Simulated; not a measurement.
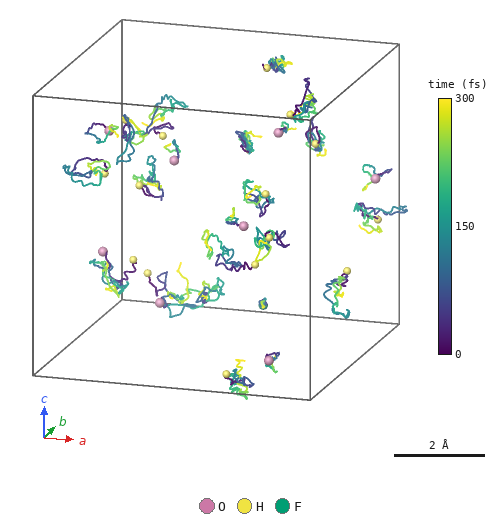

First-principles dynamics of a periodic cell with 8 H2O + 1 HF at 0.995 g/cm³, 300 fs long. It starts from the last geometry of an earlier run, with fresh velocities. Lines trace each atom's path, coloured by time; spheres stand at the starting positions. Seen slightly off an axis in the simulation cell.

These are results of DFT PBE, scalar-relativistic, plane waves, PAW, not measurements. Settings: plane-wave cutoff 420 eV; k-point mesh 1 × 1 × 1; Fermi-Dirac smearing 0.05 eV; low-accuracy preset; Langevin thermostat (NVT); set temperature 500 K; time step 0.75 fs; friction 0.05 per fs.

> What do the traces tell about the motion?

Root-mean-square distances from the starting positions over the second half, with the common drift of all atoms taken out: H 0.67 Å, O 0.35 Å, F 0.33 Å. The heavy atoms stay within a fraction of a molecule's size of their starting places, while the hydrogen atoms travel further, as molecules turn; so short a run doesn't tell a liquid from a solid. Bond changes: one H–O bond forms at about 195 fs; one H–O bond breaks at about 226 fs.

Limits of the set-up: the program's low-accuracy preset was used; the periodic images lie only 6.5 Å apart, so the values are limited by the cell's size.

The run took 9.9 min on 1 thread of Arm Neoverse V1 (shared host), peak memory 0.38 GiB.
